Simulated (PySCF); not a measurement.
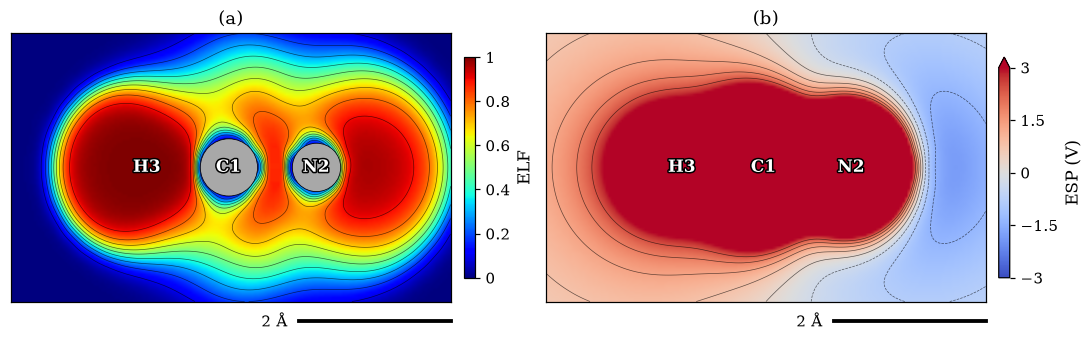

Figure. HCN (hydrogen cyanide). (a) ELF; (b) molecular electrostatic potential on a plane that holds the molecular axis. Grey discs cover the atomic cores in the ELF map.

Geometry: PBE0-D3(BJ)/def2-SVP.

Theory: PySCF 2.14.0, density-fitted response routines, DFT single point, gas phase, functional PBE0.

> What does the map show?

The plane passes through C, N and H nuclei. C–N (1.15 Å): the ELF peaks at about 0.85 between the atoms: a multiple bond. C–H (1.08 Å): the ELF climbs to about 1 towards the hydrogen, as it does in any bond to H (a covalent bond by its length). The ELF also peaks beside N2, away from the bonds: lone-pair regions. Outside the dense part of the molecule the potential is most negative (−1.8 V) near N2.

Cost: the PySCF run behind this (3 atoms in its input) needed 0.9 s on one thread of Intel Xeon at 2.8 GHz, with a peak memory of 0.38 GiB. The host was shared, so the time is rough.
